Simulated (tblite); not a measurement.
## Run report: C3H9ClOSi3, frequency calculation

C3H9ClOSi3, computed with GFN2-xTB harmonic vibrations, gas phase (tblite 0.8.0).

It belongs to a series of runs on one base structure; here: SiH2 inserted into a Si-Cl bond.

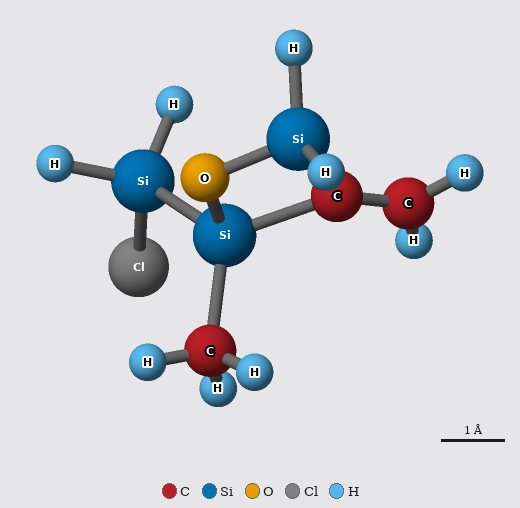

Fig. 1: The structure as given in the input (ball-and-stick view, seen at a tilt).

## Input
```
{"job": {"kind": "ir", "xc": "GFN2-xTB", "basis": "xTB"}, "charge": 0, "multiplicity": 1}
C     -2.401451    -0.475954     0.619064
C     -1.409795     0.073495    -0.059738
Si    -1.224002     1.401286    -1.406463
O      0.407650     1.155235    -1.266840
Si     0.498090    -0.065616    -0.110598
C      1.144846    -1.664336    -0.912003
Si     1.720085     0.788210     1.636841
Cl     2.305779    -0.774126     2.790399
H     -3.433710    -0.200364     0.452214
H     -2.237804    -1.231831     1.374644
H     -1.663001     1.023736    -2.741070
H     -1.518579     2.770876    -1.015049
H      2.109408    -1.491700    -1.381781
H      1.276250    -2.439613    -0.163955
H      0.466543    -2.039140    -1.673730
H      0.993354     1.682696     2.547637
H      2.959338     1.499177     1.300519
```

The first line tells a small driver script what to run in tblite; the rest is the geometry in Å.

Hardware: 1 CPU thread, shared host.

Command:
```bash
OMP_NUM_THREADS=1 python <driver script> task.json out
```

## The program's output
```
mode    cm-1     km/mol
  1      22.5      1.23
  2      55.6      0.53
  3      71.3      0.08
  4      87.0      1.76
  5      99.1      0.20
  6     126.8      2.78
  7     148.5      0.11
  8     187.7      8.83
  9     264.1      5.85
 10     286.5     20.39
 11     355.4      4.13
 12     384.3     15.70
 13     448.5     30.97
 14     477.9     84.24
 15     509.7      8.38
 16     543.0     40.35
 17     563.1     96.26
 18     569.4      7.56
 19     624.1    127.10
 20     646.0     38.30
 21     675.2    527.06
 22     691.8     79.97
 23     732.3    159.03
 24     757.5     53.31
 25     782.0    303.45
 26     790.7     65.13
 27     802.4    338.81
 28     819.8    257.61
 29     833.9    117.90
 30     922.1     26.26
 31    1078.1      0.46
 32    1358.1     16.77
 33    1422.3      0.96
 34    1469.6      2.56
 35    1473.2      0.59
 36    1696.4     14.73
 37    2181.3    294.01
 38    2212.8    115.78
 39    2311.0    482.74
 40    2325.7    231.15
 41    3029.2      9.37
 42    3030.3     16.82
 43    3042.4     48.11
 44    3049.5     17.06
 45    3053.2     55.71
```

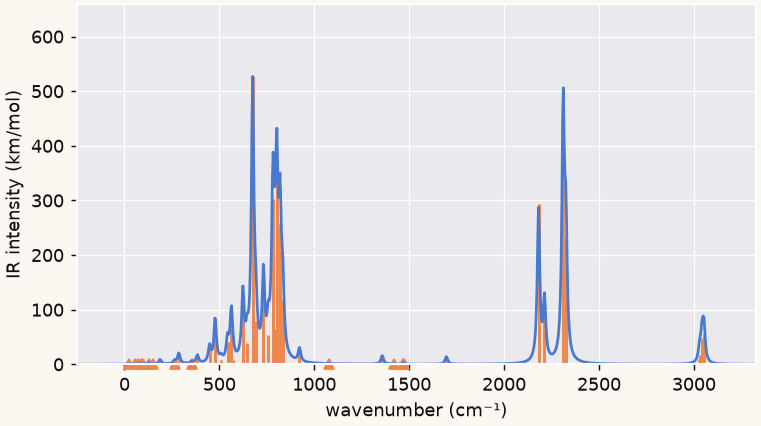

Fig. 2: Harmonic infrared spectrum, unscaled: sticks (degenerate modes added up, dark ones marked on the axis) with a Lorentzian envelope of 16 cm⁻¹ full width, scaled to the tallest stick. 45 modes from 22 to 3053 cm⁻¹, none imaginary. The strongest line is at 675 cm⁻¹ (527 km/mol).

## Summary

| quantity | value |
| --- | --- |
| outcome | converged |
| total energy | −677.0105 eV |
| zero-point energy | 67.2060 kcal/mol |
| wall time | 1.7 s |
| peak memory | 0.18 GiB |

Hardware: one thread of Arm Neoverse N1. The machine was shared with other jobs.
